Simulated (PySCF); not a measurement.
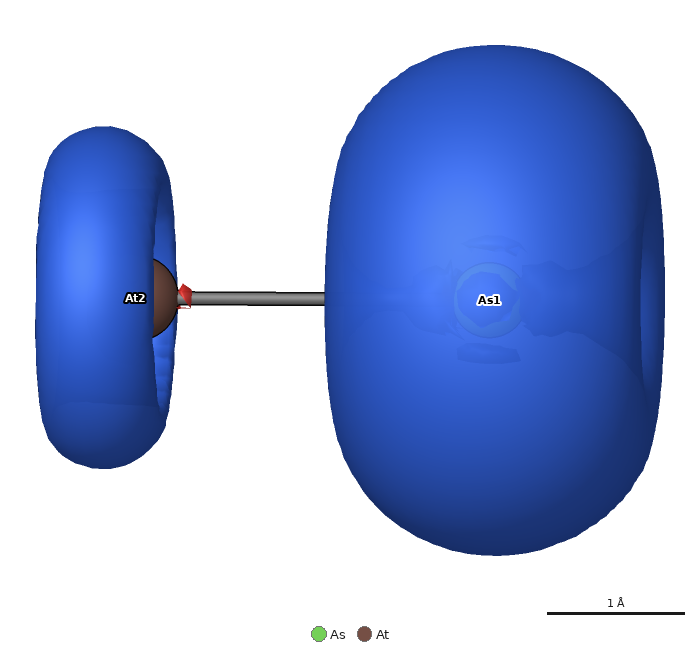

Figure 1: AsAt (triplet). Isosurfaces of the spin density at +0.02 (blue) and −0.02 e/Å³ (red), seen from one side.

Core potentials replace the inner electrons of At.

These are results of PBE0/def2-SVP, non-relativistic Hamiltonian with scalar-relativistic core potentials where named, at a bond length of 2.609 Å (PySCF 2.14.0), not measurements.

> Where is the unpaired spin?

The unpaired spin (2 electrons) lies mostly on As1 (about 1.8) and At2 (about 0.2), in electrons by Hirshfeld's partition.
